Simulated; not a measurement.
# CH2Se (SMILES C=[Se]) at RPA@PBE/STO-3G

Aim: the electronic atomisation energy of CH2Se at RPA@PBE/STO-3G, from 4 runs. 

Program for the calculation: unnamed code.

60 further runs of the same task are left out: 1 that didn't finish, 59 set aside as unsound or not needed.

## 1. The molecule

The species is CH2Se (4 atoms), meant as a singlet with charge 0. SMILES: `C=[Se]`. The shape is that of a PBE0-D4/def2-TZVP optimisation.

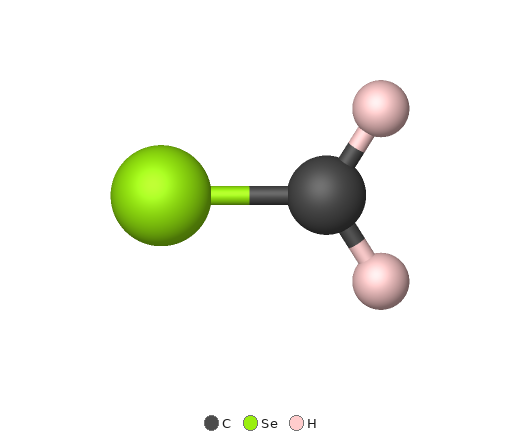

The structure, seen from a chosen angle (carbon dark grey, selenium green, hydrogen pink).

## 2. The energy at RPA@PBE/STO-3G

molecule.yaml reads:

```yaml
crystal:
  periodic: [false, false, false]
  atoms:
    - symbol: C
      position_ang: [-0.129440, -0.027430, -0.068180]
    - symbol: Se
      position_ang: [1.384110, 0.293380, 0.729180]
    - symbol: H
      position_ang: [-0.586530, -1.013730, -0.053570]
    - symbol: H
      position_ang: [-0.668140, 0.747780, -0.607410]
basis:
  gaussian: {orbitals: STO-3G}
hamiltonian: {xc: pbe}
correlation: {method: rpa, frozen_orbitals: {C: 1, H: 0, Se: 9}}
accuracy: high
```

Run with:

```console
dft run molecule.yaml --threads 1 --pin off --max-ram 3480MiB --events-out events.jsonl --progress --plain --runs-dir runs
```

Log:

```text
Warning: RAYON_NUM_THREADS=1 ignored (pool sized by the plan → 1); use --threads N
Functional definition: PBE
  name "PBE"
  parameter kappa = 0.804
  parameter beta = 0.06672455060314922
  exchange = pbe_x(kappa = kappa, mu = beta*pi^2/3)
  correlation = pbe_c(beta = beta)
345 factors; integrals over basis functions are off by at most 5.0e-9 eV
mean field evaluation 1: about -65665.7435 eV, gradient 1.0e1 eV
mean field evaluation 2: about -65665.6999 eV, gradient 1.1e1 eV
mean field evaluation 4: about -65666.0825 eV, gradient 1.6e0 eV
mean field evaluation 8: about -65666.0911 eV, gradient 1.5e-2 eV
mean field -65666.09110834 eV, -2413.1843381563 hartree, gradient 5.6e-8 eV, S^2 0.000000; 0 other end points of the search recorded, 0 dependent functions left out
10 core orbitals not correlated: weight in the atoms' cores, before any rotation towards them, 0.999 or more for the frozen orbitals, at most 0.000 for the correlated occupied ones
reference -65635.03394294 eV, -2412.0430083793 hartree; 11, 11 occupied and 4, 4 virtual orbitals, 345 factors
Total energy: -65639.94492671 eV, -2412.2234837038 hartree
```

Run time: 1.5 s. Hardware: 1 thread of Arm Neoverse V1, shared host; peak memory 0.092 GiB.

## 3. The C atom, same level

job.yaml reads:

```yaml
crystal:
  periodic: [false, false, false]
  atoms:
    - {symbol: C, position_ang: [0.000000, 0.000000, 0.000000]}
basis:
  gaussian: {orbitals: STO-3G}
magnetization: {spin_polarized: true, initial_magnetization: 2}
hamiltonian: {xc: pbe}
correlation: {method: rpa, frozen_orbitals: {C: 1}}
accuracy: high
```

Run the same way, it converges to -37.26175 Eh (log not shown).

## 4. The H atom at the same level

input.yaml reads:

```yaml
crystal:
  periodic: [false, false, false]
  atoms:
    - {symbol: H, position_ang: [0.000000, 0.000000, 0.000000]}
basis:
  gaussian: {orbitals: STO-3G}
accuracy: high
correlation: {method: rpa, frozen_orbitals: {H: 0}}
hamiltonian: {xc: pbe}
magnetization: {spin_polarized: true, initial_magnetization: 1}
```

Run the same way, it converges to -0.46658 Eh (log not shown).

## 5. The Se atom at the same level

input.yaml reads:

```yaml
crystal:
  periodic: [false, false, false]
  atoms:
    - {symbol: Se, position_ang: [0.000000, 0.000000, 0.000000]}
basis:
  gaussian: {orbitals: STO-3G}
magnetization: {spin_polarized: true, initial_magnetization: 2}
hamiltonian: {xc: pbe}
correlation: {method: rpa, frozen_orbitals: {Se: 9}}
accuracy: high
```

Run the same way, it converges to -2373.55581 Eh (log not shown).

## 6. What came out

Level: RPA@PBE/STO-3G, 10 core orbitals frozen.

```
                                  quantity           value
                    molecule: total energy  -2412.22348 Eh
molecule: RPA correlation energy (valence)      -180.5 mEh
                      C atom: total energy    -37.26175 Eh
  C atom: RPA correlation energy (valence)       -63.4 mEh
 C atom: ⟨S²⟩ of the reference determinant           2.000
                      H atom: total energy     -0.46658 Eh
            H atom: RPA correlation energy         0.0 mEh
 H atom: ⟨S²⟩ of the reference determinant           0.750
                     Se atom: total energy  -2373.55581 Eh
 Se atom: RPA correlation energy (valence)       -30.6 mEh
Se atom: ⟨S²⟩ of the reference determinant           2.000
             electronic atomisation energy       12.865 eV
```

What this shows: Taking the molecule apart into free atoms costs 12.86 eV (1241 kJ/mol), before zero-point energy and without spin-orbit coupling. In a minimal basis such a difference can be off by several eV, whatever the method.
